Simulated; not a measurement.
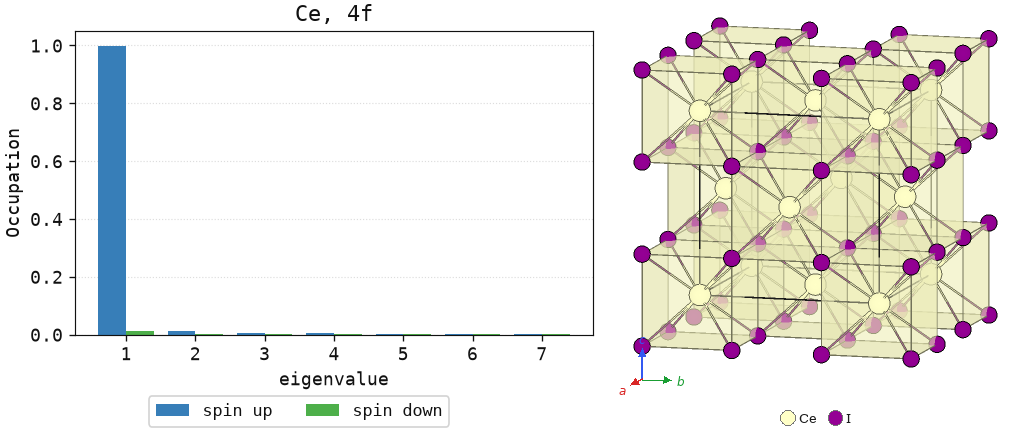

Eigenvalues of the local occupation matrix of the f shell (Löwdin-orthogonalised atomic projectors). The structure is drawn too.

The material is CeI2, space group Fm-3m, 3 atoms in the cell, fluorite type.

Method: DFT PBE+U, scalar-relativistic, plane waves, PAW, Ueff = 5 eV on Ce f, spin-polarised, 6×6×6 k mesh, Gaussian smearing of 0.05 eV.

### What configuration do these occupations show?

Counting eigenvalues over 0.6 as filled, Ce has 1 filled f state (f¹), 1 up and 0 down; the eigenvalues sum to 1.1.

The run may have settled in a state above the lowest, so this need not be the ground state. The structure was built from a prototype or by substitution, so it need not be a known phase. The occupations of the open shells lower the symmetry of the state.

A run of the PBE+U single point behind this (3 atoms in its input) needed 31 s of wall time on 2 threads of Arm Neoverse V2, with a peak memory of 0.72 GiB. The host was shared, and the program was a development build.
